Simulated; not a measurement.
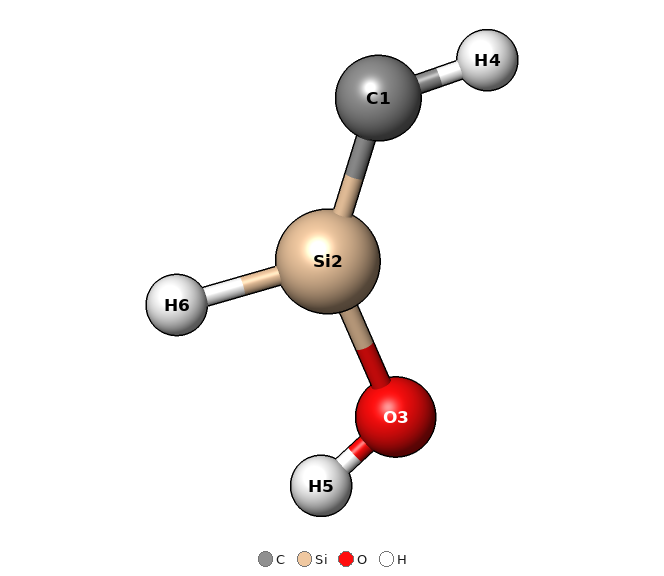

The species has charge −1 and is a spin singlet. The geometry was computed by an optimisation with PBE-D4/def2-SVPD. No frequency run is at hand to confirm it as a minimum.

Which atoms are bonded, and how long are the bonds?

```tsv
bond	length (Å)
C1–Si2	1.700
C1–H4	1.113
Si2–O3	1.775
Si2–H6	1.522
O3–H5	0.975
```

Cost: the calculation behind this (6 atoms in its input) took 16 s of wall time on 2 threads of Arm Neoverse V2. The host was shared with other jobs. The program was a development build.
